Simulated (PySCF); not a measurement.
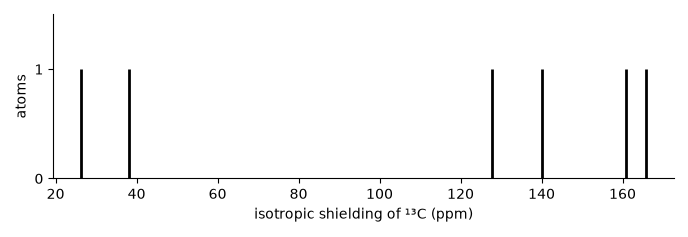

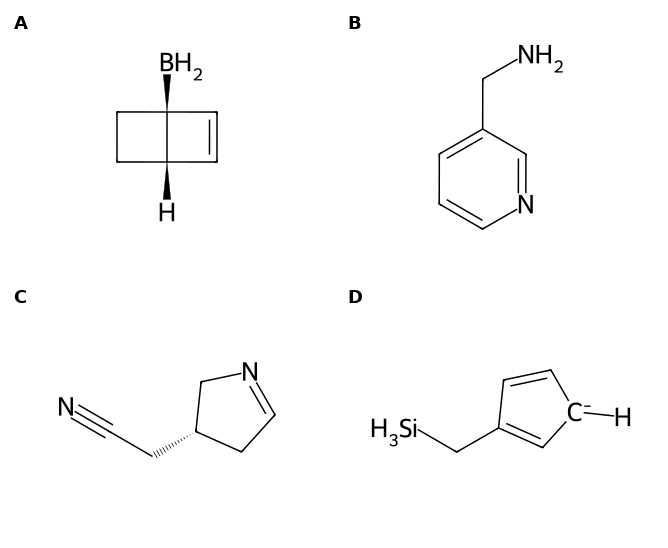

The sticks are computed shieldings of one of the molecules, for one fixed geometry (GFN2-xTB) with near-equal lines merged to their mean. Low shielding means a high chemical shift. Method: GIAO PBE0/pcSseg-1 NMR shielding, non-relativistic, gas phase (PySCF 2.14.0).

Match the spectrum to a structure.

A, `B[C@@]12C=C[C@@H]1CC2`. Its 6 C atoms give lines at 26.4, 38.0, 127.9, 140.1, 160.8, 165.7 ppm.

The geometry is semi-empirical. Around B such bond lengths and angles can be off by a tenth of an ångström or more and by several degrees, and values that hang on the shape move with them.

Timing: 4 timed runs behind this (PBE0/pcSseg-1 NMR shielding; inputs of 16 atoms) took 16 to 28 s of wall time each, on one thread of various Arm Neoverse and Intel Xeon processors. The hosts were shared with other jobs, which can slow a run.
